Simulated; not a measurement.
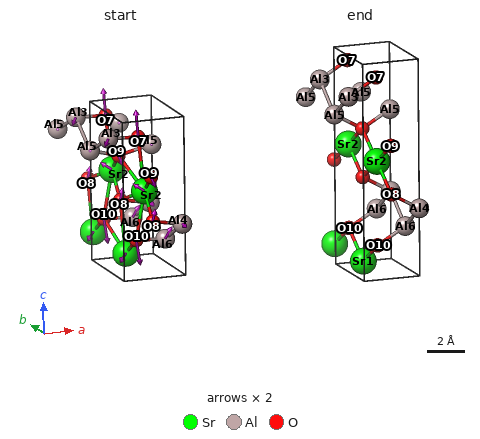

The structure of a crystal of SrAl₂O₂ (a generated structure, set up in P1) (coarse preliminary run) before (left) and after (right) a relaxation, at one scale. The purple arrows give the displacements (the part carried along by the change of the cell is left out), magnified 2 times.

A ball-and-stick model of the cell of the calculation, repeated 1 × 2 × 1 with one cell outlined, seen slightly off an axis.

All numbers below come from an electronic-structure code, DFT PBE, scalar-relativistic, plane waves, PAW. Set-up: plane-wave cutoff 420 eV; k-point mesh 6 × 4 × 4; occupations gaussian; smearing width 0.2 eV; no spin polarisation; cell and atoms relaxed; force threshold 0.025 eV/Å; at most 60 steps.

Question: What changed between the two?

Answer: The run was cut off at its time limit before the relaxation converged, so the last structure is only a point on the way. The largest move relative to the cell is that of O7, 0.78 Å along +c. By element the largest moves are O 0.78 Å, Al 0.42 Å, Sr 0.39 Å. The drawn cell changes as follows: a 3.567 → 3.213 Å (−9.9 %), b 5.066 → 4.363 Å (−13.9 %), c 8.773 → 12.064 Å (+37.5 %), α 87.9° → 89.9°, β 89.6° → 89.9°, γ 88.9° → 90.0°; the volume changes by +6.8 %. Some distances before and after: Sr2–O10 2.764 → 4.671 Å, Sr1–O8 2.935 → 4.679 Å, Sr2–O7 2.991 → 4.666 Å, Sr1–O9 3.437 → 4.684 Å. Near contacts open: Sr1–O8 (2.93 → 4.68 Å), Sr2–O10 (2.76 → 4.67 Å), Sr2–O7 (2.99 → 4.67 Å). Among the angles between lasting bonds that change: O7–Al3–O7 175.9° → 120.1°, Al3–O7–Al3 175.9° → 120.1°, O10–Al6–O10 168.3° → 120.2°. The space group stays P1 (No. 1). The energy falls by 327 meV per atom in 13 accepted moves (14 points after the start). Largest force component: 2 eV/Å at the start, 0.22 eV/Å at the end. The pressure goes from 4.70 to 0.48 GPa. At 1 point the geometry stayed and the basis and grid were re-selected for the new cell (energy shift of 40.7 meV per atom at most each time).

Cost: the PBE cell relaxation behind this (10 atoms in its input) was stopped at its time limit after 9.6 min of wall time on one thread of Intel Xeon at 2.7 GHz, with a peak memory of 0.55 GiB. Launch command: `dft run input.yaml --threads 1 --pin off --max-ram 2560MiB --backend cpu --events-out ev --progress --plain --runs-dir out`. The host was shared, and the program was a development build.
